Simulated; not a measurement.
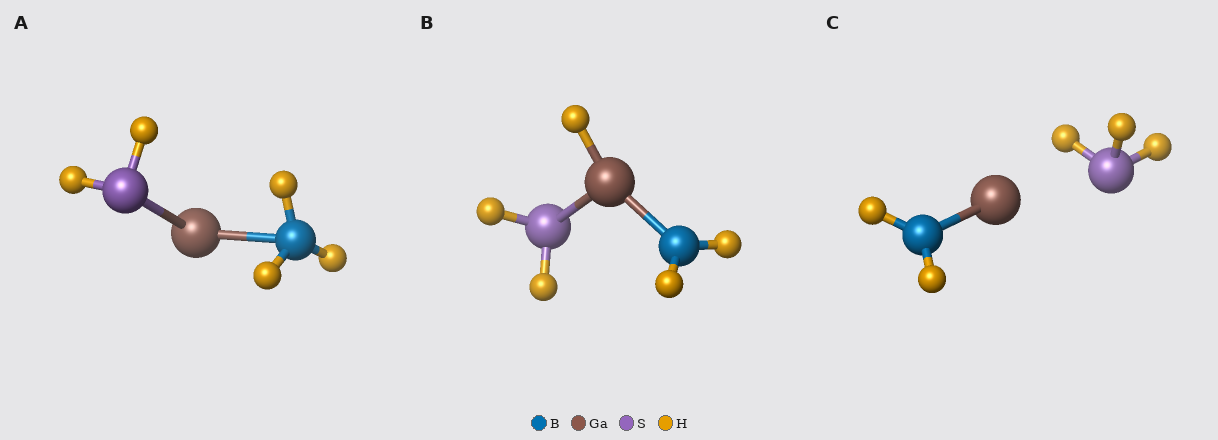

3 stationary structures of one formula. The species has charge +1 and is a spin singlet. Geometries: PBE0-D4/def2-TZVP. Electronic energies: RHF-CCSD(T) (frozen core)/def2-TZVPP, without zero-point energy. No frequency run is at hand to confirm each as a minimum. Each is one conformer, not always the lowest.

Question: Rank them by energy, lowest first.

Answer: A is lowest (C1); B lies 0.286 eV above it (C1), C lies 2.653 eV above it.

Cost: 3 timed runs behind this (CCSD(T)/def2-TZVPP; inputs of 8 atoms) took 18 to 20 s of wall time each, on 2 threads of Intel Xeon 6975P-C. The hosts were shared with other jobs. The program was a development build.
